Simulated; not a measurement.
# YS (Fm-3m): phonons and vibrational spectra

How does YS (Fm-3m) vibrate, and is this structure a minimum?

Method: DFT PBEsol, scalar-relativistic, plane waves, norm-conserving pseudopotentials.

### Step 1. Set-up

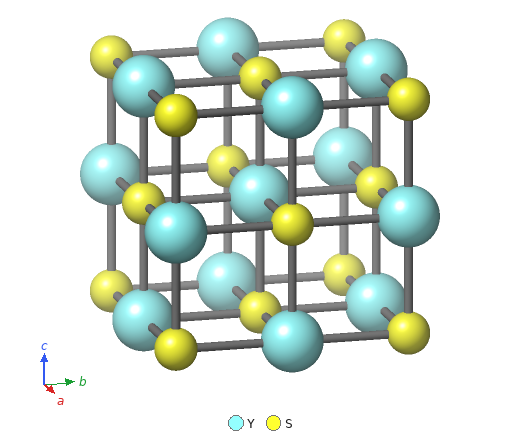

The cell as given, slightly off an axis (yttrium teal, sulfur yellow). This picture shows the conventional cell, with its axes. Some periodic images of atoms are drawn too.

### Step 2. Bringing the structure to rest

Harmonic phonons are second derivatives at a point where the forces vanish, and they are wanted at zero stress, so atoms and cell are relaxed first.

Contents of input.yaml:

```yaml
crystal:
  lattice:
    - [0.0, 2.74365, 2.74365]
    - [2.74365, 0.0, 2.74365]
    - [2.74365, 2.74365, 0.0]
  atoms:
    - { symbol: "Y", position: [0.5, 0.5, 0.5] }
    - { symbol: S, position: [0.0, 0.0, 0.0] }
kpoints:
  mp_grid: { grid: [14, 14, 14] }
hamiltonian:
  xc: pbesol
  pseudopotentials: { kind: nc }
scf:
  occupations: { method: gaussian, width: 0.1 }
output:
  forces: true
  stress: true
  eigenvalues: true
relax:
  adjacent_minimum: "off"
  f_tol: 0.005
  max_steps: 80
  cell: { stress_tol: 0.05 }
```

Launch:

```bash
$ dft run input.yaml --threads 4 --pin off --max-ram 7168MiB --backend cpu --events-out ev --progress --plain --runs-dir out
```

Numbers of over 12 decimals in the logs are rounded to 6 here.

What it wrote:

```text
Engine: dft, aarch64-unknown-linux-gnu
Pseudopotentials: kind: nc
Pseudopotential: Y, nc, valence charge 11, recommended cutoff 979.609905 eV (normal), Y.nc.paw (PseudoDojo's, or run here from an input of PseudoDojo's: the run reads no file of this project's for it)
Pseudopotential: S, nc, valence charge 6, recommended cutoff 707.496042 eV (normal), S.nc.paw (PseudoDojo's, or run here from an input of PseudoDojo's: the run reads no file of this project's for it)
Functional definition: PBEsol
  exchange = pbesol_x
  correlation = pbesol_c
Crystal: 2 atoms, lattice volume = 41.306 Å³
Basis set: ecut = 979.609905 eV, 2891 PW (Γ), exchange–correlation on 80×80×80 points (8 copies of the dense FFT grid, shifted against one another)
Bands: 13, of which v1, the nominal top of the filled ones, is band 9 counted from 1 (8 counted from 0)
Symmetry: 48 space group operations
Space group: Fm-3m (ITA 225), of the structure as read, at distance tolerance 3.5e-5 Å
k-points: 104 of 2744
Non-local potential: Y, projectors of the file, l = 0: 2, l = 1: 2, l = 2: 2
Non-local potential: S, projectors of the file, l = 0: 2, l = 1: 2, l = 2: 2
Initial density: superposition of atomic densities (chi_scale 0.1, normalization cell, long waves kept (reshape's long-wave potential 0.00 eV rms))
Initial wavefunctions: pseudopotential atomic-orbital guess
Functional: x = pbesol(κ = 0.804, μ = 0.123457), c = pbesol(β = 0.046)
SCF iter   1: F=—  HF=-1413.881958 eV  |F-HF|=—  |Δ(HF+E_count)|=         —  Δρ=2.47e-2  dr2=2.87e-1  ethr=3.10e-3  ⟨swp⟩=6.0  Hψ=8990  notcnv=0
preconditioner: auto → Kerker (q_TF=auto, 2.353 Å⁻¹)  [metal: Δε(μ)=0.018 eV  Ē_g=9.014 eV  σ=0.100 eV  W_gap=0.10  n_scr=14 (ndim 8)  ℏωp=17.3 eV  f_vac=0.000  D(μ)=1.21/eV (n_scr^D=14)]
SCF iter   2: F=—  HF=-1413.814007 eV  |F-HF|=—  |Δ(HF+E_count)|=   6.80e-2  Δρ=1.24e-2  dr2=6.84e-2  ethr=1.69e-3  ⟨swp⟩=2.5  Hψ=2607  notcnv=0  defer=28
SCF iter   3: F=—  HF=-1413.794937 eV  |F-HF|=—  |Δ(HF+E_count)|=   1.91e-2  Δρ=2.68e-3  dr2=3.83e-3  ethr=4.03e-4  ⟨swp⟩=3.0  Hψ=2470  notcnv=0  defer=31
SCF iter   4: F=—  HF=-1413.794286 eV  |F-HF|=—  |Δ(HF+E_count)|=   6.51e-4  Δρ=4.78e-4  dr2=6.57e-5  ethr=2.26e-5  ⟨swp⟩=2.5  Hψ=2201  notcnv=0  defer=31
SCF iter   5: F=—  HF=-1413.794295 eV  |F-HF|=—  |Δ(HF+E_count)|=   9.79e-6  Δρ=1.05e-4  dr2=3.99e-6  ethr=3.86e-7  ⟨swp⟩=2.5  Hψ=2250  notcnv=0  defer=31
SCF iter   6: F=—  HF=-1413.794297 eV  |F-HF|=—  |Δ(HF+E_count)|=   1.46e-6  Δρ=2.02e-5  dr2=1.25e-7  ethr=2.35e-8  ⟨swp⟩=1.5  Hψ=1380  notcnv=0  defer=31
SCF iter   7: F=-1413.794297 eV  HF=-1413.794297 eV  |F-HF|=2.86e-10  |Δ(HF+E_count)|=   3.24e-8  Δρ=2.11e-6  dr2=7.56e-10  ethr=5.88e-10  ⟨swp⟩=8.4  Hψ=7671  notcnv=0
SCF 1 converged in 7 iterations: F = -1413.794297 eV  dr2 = 7.56e-10
relax step   1: F+E_penalty+E_count = -1413.79429685 eV  Δ(F+E_penalty+E_count) = +0.000e0 eV  max|allowed force component| = 3.201e-29 eV/Å  Δτ_max = 0.0000 Å  P = -1.500 GPa  Ω = 41.306 Å³  (7 SCF iters, dr2 threshold 1.00e-7 eV, accepted)
Crystal: 2 atoms, lattice volume = 40.059 Å³
Basis set: ecut = 979.609905 eV, 2741 PW (Γ), exchange–correlation on 80×80×80 points (8 copies of the dense FFT grid, shifted against one another)
Initial density: handed on by an earlier stage of this run
Initial wavefunctions: those handed on with the density
iter 1 solved again at ethr=1.64e-6 eV; its pass at ethr=3.10e-3 eV (dr2=2.79e-4 eV) is discarded
SCF iter   1: F=—  HF=-1413.794125 eV  |F-HF|=—  |Δ(HF+E_count)|=         —  Δρ=6.90e-4  dr2=2.62e-4  ethr=1.64e-6  ⟨swp⟩=2.6  Hψ=11163  notcnv=0
preconditioner: auto → Kerker (q_TF=auto, 2.365 Å⁻¹)  [metal: Δε(μ)=0.016 eV  Ē_g=9.492 eV  σ=0.100 eV  W_gap=0.09  n_scr=14 (ndim 8)  ℏωp=17.6 eV  f_vac=0.000  D(μ)=1.15/eV (n_scr^D=8)]
SCF iter   2: F=—  HF=-1413.794077 eV  |F-HF|=—  |Δ(HF+E_count)|=   4.75e-5  Δρ=4.62e-4  dr2=1.18e-4  ethr=1.54e-6  ⟨swp⟩=1.0  Hψ=1352  notcnv=0
SCF iter   3: F=—  HF=-1413.794045 eV  |F-HF|=—  |Δ(HF+E_count)|=   3.24e-5  Δρ=6.53e-5  dr2=1.72e-6  ethr=6.92e-7  ⟨swp⟩=2.8  Hψ=2183  notcnv=0
SCF iter   4: F=-1413.794045 eV  HF=-1413.794045 eV  |F-HF|=1.11e-8  |Δ(HF+E_count)|=   1.37e-7  Δρ=1.27e-5  dr2=4.76e-8  ethr=1.18e-9  ⟨swp⟩=7.7  Hψ=7937  notcnv=0
SCF 2 converged in 4 iterations: F = -1413.794045 eV  dr2 = 4.76e-8
relax step   2: F+E_penalty+E_count = -1413.79404475 eV  Δ(F+E_penalty+E_count) = +2.521e-4 eV  max|allowed force component| = 8.585e-29 eV/Å  Δτ_max = 0.0000 Å  P = +1.685 GPa  Ω = 40.059 Å³  energy of the carried Pulay correction = +1.335e-4 eV  (4 SCF iters, dr2 threshold 2.00e-7 eV, rejected (line search))
Crystal: 2 atoms, lattice volume = 40.709 Å³
iter 1 solved again at ethr=4.53e-7 eV; its pass at ethr=3.10e-3 eV (dr2=7.70e-5 eV) is discarded
SCF iter   1: F=—  HF=-1413.797286 eV  |F-HF|=—  |Δ(HF+E_count)|=         —  Δρ=3.63e-4  dr2=7.30e-5  ethr=4.53e-7  ⟨swp⟩=2.6  Hψ=11046  notcnv=0
preconditioner: auto → Kerker (q_TF=auto, 2.359 Å⁻¹)  [metal: Δε(μ)=0.017 eV  Ē_g=9.421 eV  σ=0.100 eV  W_gap=0.10  n_scr=14 (ndim 8)  ℏωp=17.5 eV  f_vac=0.000  D(μ)=1.17/eV (n_scr^D=8)]
SCF iter   2: F=—  HF=-1413.797272 eV  |F-HF|=—  |Δ(HF+E_count)|=   1.41e-5  Δρ=2.42e-4  dr2=3.20e-5  ethr=4.29e-7  ⟨swp⟩=1.0  Hψ=1352  notcnv=0
SCF iter   3: F=—  HF=-1413.797264 eV  |F-HF|=—  |Δ(HF+E_count)|=   8.20e-6  Δρ=3.48e-5  dr2=5.26e-7  ethr=1.88e-7  ⟨swp⟩=2.8  Hψ=2183  notcnv=0
SCF iter   4: F=—  HF=-1413.797265 eV  |F-HF|=—  |Δ(HF+E_count)|=   8.10e-7  Δρ=8.90e-6  dr2=2.09e-8  ethr=3.09e-9  ⟨swp⟩=2.6  Hψ=2250  notcnv=0
SCF iter   5: F=—  HF=-1413.797265 eV  |F-HF|=—  |Δ(HF+E_count)|=   5.47e-9  Δρ=1.57e-6  dr2=8.40e-10  ethr=1.23e-10  ⟨swp⟩=2.4  Hψ=2006  notcnv=0
SCF iter   6: F=-1413.797265 eV  HF=-1413.797265 eV  |F-HF|=7.50e-12  |Δ(HF+E_count)|=  3.27e-10  Δρ=2.22e-7  dr2=1.06e-11  ethr=1.00e-12  ⟨swp⟩=5.3  Hψ=7249  notcnv=0
SCF 3 converged in 6 iterations: F = -1413.797265 eV  dr2 = 1.06e-11
relax step   3: F+E_penalty+E_count = -1413.79726466 eV  Δ(F+E_penalty+E_count) = -2.968e-3 eV  max|allowed force component| = 2.432e-29 eV/Å  Δτ_max = 0.0000 Å  P = -0.040 GPa  Ω = 40.709 Å³  energy of the carried Pulay correction = +6.340e-5 eV  (6 SCF iters, accepted)
Initial wavefunctions: pseudopotential atomic-orbital guess (no wavefunctions were taken with the density)
iter 1 solved again at ethr=2.06e-7 eV; its pass at ethr=3.10e-3 eV (dr2=3.50e-5 eV) is discarded
SCF iter   1: F=—  HF=-1413.797209 eV  |F-HF|=—  |Δ(HF+E_count)|=         —  Δρ=1.29e-5  dr2=2.84e-9  ethr=2.06e-7  ⟨swp⟩=4.0  Hψ=13956  notcnv=0
eigensolver tolerance schedule: the retry pair's looser diagonalisation over-reported the residual by 12325.51 of it (diagonalisation noise at 4.53 of the residual, at the tolerance the schedule requests for it); recorded, not acted on — ethr = c·dr2/N_el stays at c = 1.0e-1
preconditioner: auto → Kerker (q_TF=auto, 2.359 Å⁻¹)  [metal: Δε(μ)=0.017 eV  Ē_g=9.417 eV  σ=0.100 eV  W_gap=0.09  n_scr=14 (ndim 8)  ℏωp=17.5 eV  f_vac=0.000  D(μ)=1.17/eV (n_scr^D=8)]
SCF iter   2: F=—  HF=-1413.797208 eV  |F-HF|=—  |Δ(HF+E_count)|=   8.01e-7  Δρ=6.79e-6  dr2=8.31e-10  ethr=1.67e-11  ⟨swp⟩=3.3  Hψ=3093  notcnv=0
SCF iter   3: F=—  HF=-1413.797208 eV  |F-HF|=—  |Δ(HF+E_count)|=   6.46e-9  Δρ=6.75e-7  dr2=2.08e-11  ethr=1.00e-12  ⟨swp⟩=7.1  Hψ=8929  notcnv=0
SCF iter   4: F=-1413.797208 eV  HF=-1413.797208 eV  |F-HF|=1.36e-12  |Δ(HF+E_count)|=  6.34e-11  Δρ=1.31e-7  dr2=3.88e-12  ethr=1.00e-12  ⟨swp⟩=6.0  Hψ=5727  notcnv=0
SCF 4 converged in 4 iterations: F = -1413.797208 eV  dr2 = 3.88e-12
relax step   4: F+E_penalty+E_count = -1413.79720826 eV  Δ(F+E_penalty+E_count) = +5.640e-5 eV  max|allowed force component| = 2.505e-29 eV/Å  Δτ_max = 0.0000 Å  P = -0.045 GPa  Ω = 40.709 Å³  stress off target by 4.46e-2 GPa  SCF on the basis re-selected at this cell (its energy is not comparable with the rows above)  (4 SCF iters)
basis re-selected at this cell: Δ(F+E_penalty+E_count) = +5.640e-5 eV, ΔP = -0.004 GPa vs the last step (what re-selecting the basis moved, of the pressure what is left beyond the Pulay correction that the steps carried, after the strain that the cell walked since its last selection, with what the two solves' SCF thresholds leave and, on support functions, any second-order correction that the steps lacked; it is no m [...]
SCF converged after 4 iterations
Free energy (F): -1413.797208 eV
Harris-Foulkes:  -1413.797208 eV  (|F-HF|=1.36e-12)
Internal energy: -1413.791363 eV  (E = F + TS)
E sigma→0 (E₀):  -1413.794285 eV
Entropy (-TS):   -0.005846 eV (-2.923 meV/atom)
Fermi energy:    12.671247 eV
--- Per-component energies (eV) ---
  E_band       = -71.521016
  E_kinetic    = 423.749338
  E_local      = -728.085268  (includes V_loc(G=0)·N_el)
  E_nonlocal   = 156.095658
  E_hartree    = 177.224463
  E_xc         = -304.054349
  E_vxc        = -277.729666  (∫ρ·V_xc dr)
  E_ewald      = -1138.721205
  E_smearing   = -0.005846  (= −TS)
  E_closure    = -0.000000  (closes the sum)
  Σ components = -1413.797208   (vs F -1413.797208, Δ=0.00e0)
--- Forces (eV/Å), atoms counted from 1 ---
  atom   1  Y      0.00000000    -0.00000000    -0.00000000
  atom   2  S     -0.00000000     0.00000000     0.00000000
  max |Σ_I F_I| component: 4.88e-29 eV/Å
--- Stress (GPa, compression-positive) ---
       -0.044561      -0.000000      -0.000000
       -0.000000      -0.044561      -0.000000
       -0.000000      -0.000000      -0.044561
  P = ⅓ Tr σ = -0.0446 GPa (-0.446 kbar)
--- Band table (eV; the first three rows and the last of 104) ---
  k-point 0: bands = [... 5 lower, 9.2960, 9.2960, 9.2960, 12.4675, 12.4675, 12.4675, 13.3250, 13.3250]
  k-point 1: bands = [... 5 lower, 8.9825, 9.1324, 9.1324, 12.5410, 12.5775, 12.5775, 13.5757, 13.5757]
  k-point 2: bands = [... 5 lower, 8.2671, 8.7512, 8.7512, 12.6718, 12.8710, 12.8710, 14.2477, 14.2477]
  k-point 103: bands = [... 5 lower, 7.2480, 7.3563, 7.5794, 12.8816, 14.1908, 15.4751, 16.2242, 16.6154]
--- Relaxed structure (3 steps of the walk, 2 accepted, 1 SCFs on fresh bases) ---
  F+E_penalty+E_count = -1413.79720826 eV   max|allowed force component| = 2.505e-29 eV/Å   (the final SCF, on the basis selected at the relaxed cell)
  cell:  # Å, volume = 40.7093 Å³
    - [0, 2.730369, 2.730369]
    - [2.730369, 0, 2.730369]
    - [2.730369, 2.730369, 0]
  atoms:
    - { symbol: Y, position: [0.5, 0.5, 0.5] }
    - { symbol: S, position: [0, 0, 0] }
```

Wall time 12 s (4 threads of Arm Neoverse V1, shared host); peak memory 0.47 GiB; 47 s of CPU time.

This run has no spin polarisation although its electron count is odd.

Relaxation path:

```csv
step,energy less that of the first step (eV),largest force component (eV/Å),pressure (GPa),volume (Å³)
1,0.0000,0.0000,-1.50,41.31
2,0.0003,0.0000,1.69,40.06
3,-0.0030,0.0000,-0.04,40.71
4*,-0.0029,0.0000,-0.04,40.71
```

Relaxation steps marked * repeat the geometry before them on a plane-wave basis chosen anew for their cell, so energy and pressure can jump there. Relaxation step 2 was tried and not accepted.

The run keeps the 48 symmetry operations that it works with, so distortions that break them were not tested.

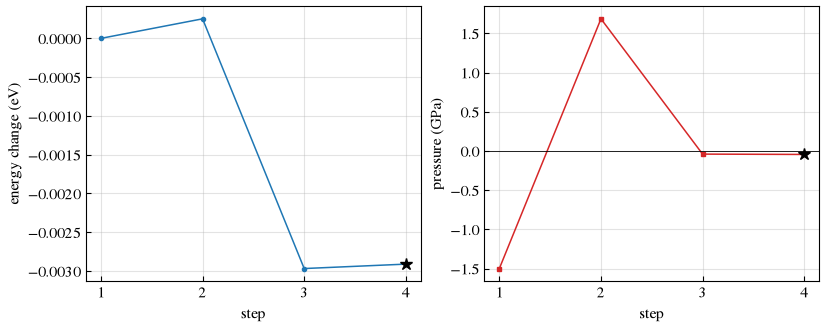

Energy and pressure along the relaxation. Stars mark steps on a basis chosen anew.

```csv
"conventional cell, symmetrised",before,after,change
a (Å),5.487,5.461,-0.5 %
b (Å),5.487,5.461,-0.5 %
c (Å),5.487,5.461,-0.5 %
volume (Å³/atom),20.65,20.35,-1.4 %
```

The relaxed structure:

```xyz
2
Lattice="0.0000 2.7304 2.7304 2.7304 0.0000 2.7304 2.7304 2.7304 0.0000" Properties=species:S:1:pos:R:3 pbc="T T T"
Y     2.7304    2.7304    2.7304
S     0.0000    0.0000    0.0000
```

Numbers from this step:

```
pressure          : -0.04456 GPa
volume per atom   : 20.35 Å³
gap on the k-mesh : 0 eV
```

In this step the volume went from 20.65 to 20.35 Å³/atom.

### Step 3. Relaxing to small forces for the phonons

Phonons need a cell at rest on their own settings, so the relaxation is repeated with tight tolerances on forces and stress on the k mesh and occupations of the first response run.

Contents of input.yaml:

```yaml
crystal:
  lattice:
    - [0.0, 2.730368548, 2.730368548]
    - [2.730368548, 0.0, 2.730368548]
    - [2.730368548, 2.730368548, 0.0]
  atoms:
    - { symbol: "Y", position: [0.5, 0.5, 0.5] }
    - { symbol: S, position: [0.0, 0.0, 0.0] }
kpoints:
  mp_grid: { grid: [16, 16, 16] }
hamiltonian:
  xc: pbesol
  pseudopotentials: { kind: nc }
scf:
  occupations: { method: methfessel_paxton, width: 0.2 }
output:
  forces: true
  stress: true
  eigenvalues: true
  write_density: true
  write_potential: true
  elf: true
  volumetric_format: npy
relax:
  adjacent_minimum: "off"
  f_tol: 0.001
  max_steps: 60
  cell: { stress_tol: 0.01 }
```

What it wrote:

```text
[...]
Crystal: 2 atoms, lattice volume = 40.709 Å³
Basis set: ecut = 979.609905 eV, 2741 PW (Γ), exchange–correlation on 80×80×80 points (8 copies of the dense FFT grid, shifted against one another)
Bands: 13, of which v1, the nominal top of the filled ones, is band 9 counted from 1 (8 counted from 0)
Symmetry: 48 space group operations
[...]
k-points: 145 of 4096
[...]
k-point 144: bands = [... 5 lower, 7.1982, 7.4640, 7.4640, 13.5425, 13.5425, 15.5299, 16.1980, 16.6303, ... 4 higher]
--- Relaxed structure (3 steps of the walk, 3 accepted, 1 SCFs on fresh bases) ---
[...]
cell:  # Å, volume = 40.6789 Å³
    - [0, 2.729687, 2.729687]
    - [2.729687, 0.0, 2.729687]
    - [2.729687, 2.729687, 0]
  atoms:
    - { symbol: Y, position: [0.5, 0.5, 0.5] }
    - { symbol: S, position: [0, 0, 0] }
[key lines of the parts left out:]
SCF converged after 6 iterations
Free energy (F): -1413.797646 eV
Fermi energy:    12.691719 eV
P = ⅓ Tr σ = -0.0003 GPa (-0.003 kbar)
```

Elapsed: 19 s, on 4 threads; peak memory 0.55 GiB; 75 s of CPU time.

Little changed from the start: no atom moved by 0.005 Å and no cell edge by 0.1 %.

Numbers from this step:

* pressure: -3.42e-4 GPa
* volume per atom: 20.34 Å³

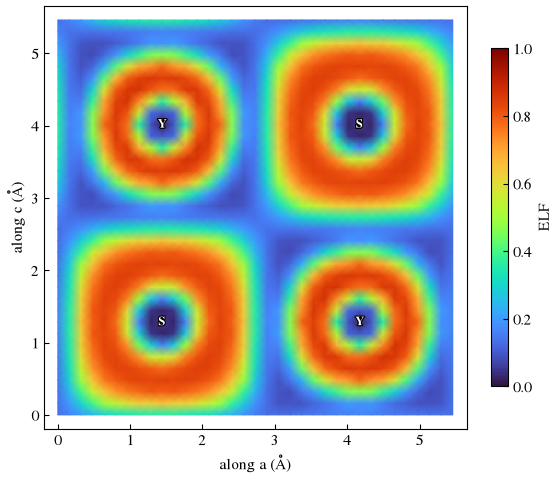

ELF in the ac plane of the conventional cell at fractional y = 0.000, with atoms of Y and S within 0.2 Å of it. It is the smooth field of the valence electrons, not physical close to the nuclei. The map starts off the cell's origin, so that atoms lie inside it.

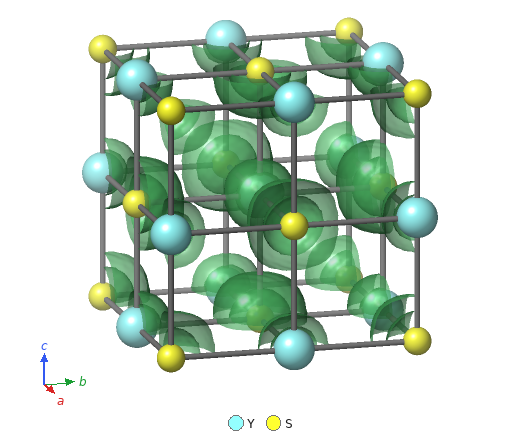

Surface of ELF = 0.79.

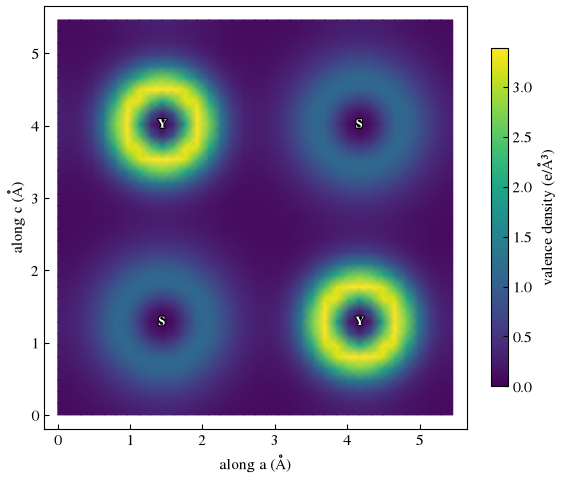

Valence density in the ac plane of the conventional cell at fractional y = 0.000, with atoms of Y and S within 0.2 Å of it. It is the smooth field of the valence electrons, not physical close to the nuclei. The map starts off the cell's origin, so that atoms lie inside it.

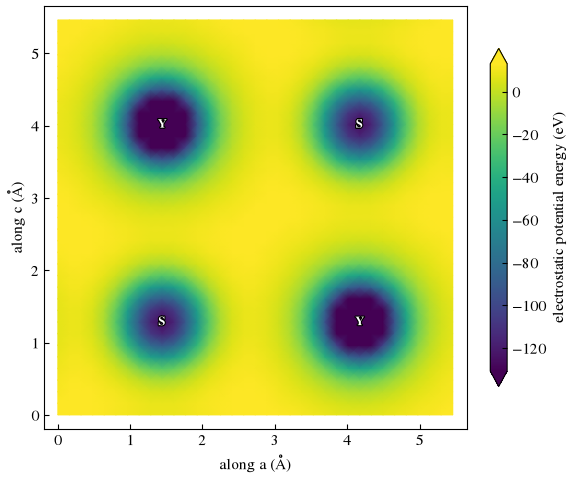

Electrostatic potential energy in the ac plane of the conventional cell at fractional y = 0.000, with atoms of Y and S within 0.2 Å of it. With pseudopotentials it is smooth inside the atoms' cores, unlike the true potential. The map starts off the cell's origin, so that atoms lie inside it.

The forces vanish by symmetry and the pressure is 0.000 GPa, within the tolerances set. The cell now holds 20.34 Å³/atom.

(Continued in part 2 of 2.)

[Logs are printed without paths, hosts, clocks, repeated set-up lines and the standing remarks that a program may print on its own settings, such as how far it seeks lower states.]

[Hosts, paths, dates, database ids (printed as entryN), source tags and the programs' standing remarks are cut or masked in the printed files.]
